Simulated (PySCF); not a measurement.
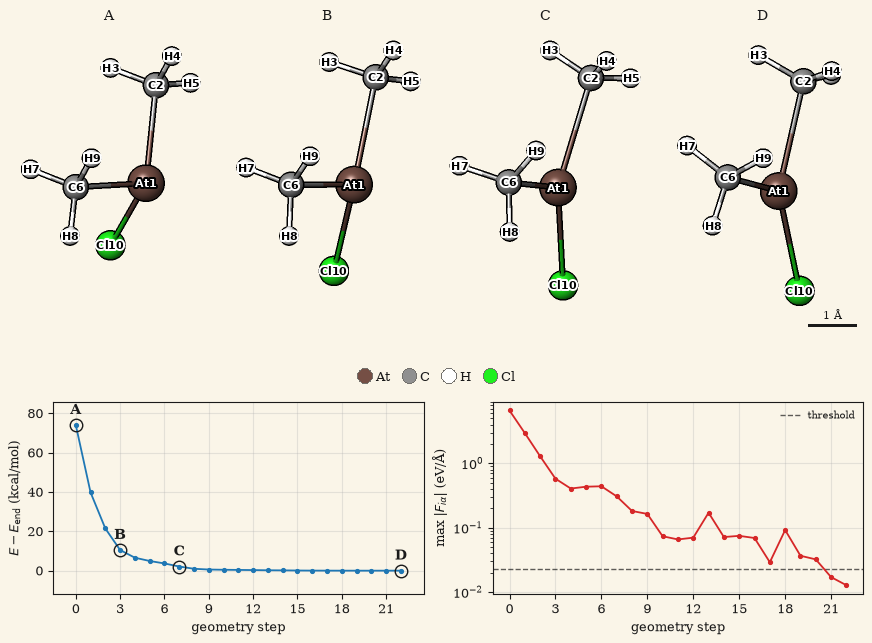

Frames of a relaxation of C$_{2}$H$_{6}$AtCl, marked on the history of the run. A ball-and-stick model, seen from a free direction.

All numbers below come from PySCF, RKS BP86, At def2-SVP with ECP60, C def2-SVP, H def2-SVP, Cl def2-SVP; non-relativistic Hamiltonian with scalar-relativistic core potentials; density fitting. Set-up: symmetry kept (Cs).

Describe the path.

Answer. The atom that moves furthest after the best rigid fit is Cl10 (1.27 Å). By element the largest moves are Cl 1.27 Å, At 0.69 Å, H 0.55 Å, C 0.21 Å. Near-neighbour distances that change, for instance: At1–Cl10 2.362 → 2.732 Å, At1–C2 2.185 → 2.379 Å, C2–H3 1.090 → 1.104 Å. Among the angles between lasting bonds that change: C2–At1–Cl10 108.9° → 135.2°, C2–At1–C6 108.9° → 89.7°, At1–C2–H5 109.5° → 104.3°. Over 22 geometry steps the energy falls by 74.0 kcal/mol. The largest force component goes from 6.6 to 0.013 eV/Å. The run took 74 s on 2 threads of Arm Neoverse V2 (shared host), peak memory 1.2 GiB. From step 0 to 3: Cl10 moves most (0.70 Å), energy −63.5 kcal/mol. From step 3 to 7: At1 moves most (0.42 Å), energy −8.38 kcal/mol. From step 7 to 22: H atoms move most (0.50 Å), energy −2.11 kcal/mol.

```json
{"step": "0", "E − E(0), kcal/mol": "0.00", "largest force component, eV/Å": "6.6395"}
{"step": "1", "E − E(0), kcal/mol": "-34.27", "largest force component, eV/Å": "2.9598"}
{"step": "2", "E − E(0), kcal/mol": "-52.60", "largest force component, eV/Å": "1.2909"}
{"step": "3", "E − E(0), kcal/mol": "-63.54", "largest force component, eV/Å": "0.5787"}
{"step": "4", "E − E(0), kcal/mol": "-67.46", "largest force component, eV/Å": "0.4065"}
{"step": "5", "E − E(0), kcal/mol": "-69.12", "largest force component, eV/Å": "0.4340"}
{"step": "6", "E − E(0), kcal/mol": "-70.38", "largest force component, eV/Å": "0.4407"}
{"step": "7", "E − E(0), kcal/mol": "-71.92", "largest force component, eV/Å": "0.3072"}
{"step": "8", "E − E(0), kcal/mol": "-73.08", "largest force component, eV/Å": "0.1821"}
{"step": "9", "E − E(0), kcal/mol": "-73.46", "largest force component, eV/Å": "0.1639"}
{"step": "10", "E − E(0), kcal/mol": "-73.58", "largest force component, eV/Å": "0.0737"}
{"step": "11", "E − E(0), kcal/mol": "-73.66", "largest force component, eV/Å": "0.0657"}
{"step": "12", "E − E(0), kcal/mol": "-73.74", "largest force component, eV/Å": "0.0701"}
{"step": "13", "E − E(0), kcal/mol": "-73.84", "largest force component, eV/Å": "0.1710"}
{"step": "14", "E − E(0), kcal/mol": "-73.88", "largest force component, eV/Å": "0.0716"}
{"step": "15", "E − E(0), kcal/mol": "-73.96", "largest force component, eV/Å": "0.0748"}
{"step": "16", "E − E(0), kcal/mol": "-74.01", "largest force component, eV/Å": "0.0692"}
{"step": "17", "E − E(0), kcal/mol": "-74.02", "largest force component, eV/Å": "0.0291"}
{"step": "18", "E − E(0), kcal/mol": "-74.04", "largest force component, eV/Å": "0.0921"}
{"step": "19", "E − E(0), kcal/mol": "-74.04", "largest force component, eV/Å": "0.0367"}
{"step": "20", "E − E(0), kcal/mol": "-74.04", "largest force component, eV/Å": "0.0322"}
{"step": "21", "E − E(0), kcal/mol": "-74.04", "largest force component, eV/Å": "0.0171"}
{"step": "22", "E − E(0), kcal/mol": "-74.04", "largest force component, eV/Å": "0.0128"}
```
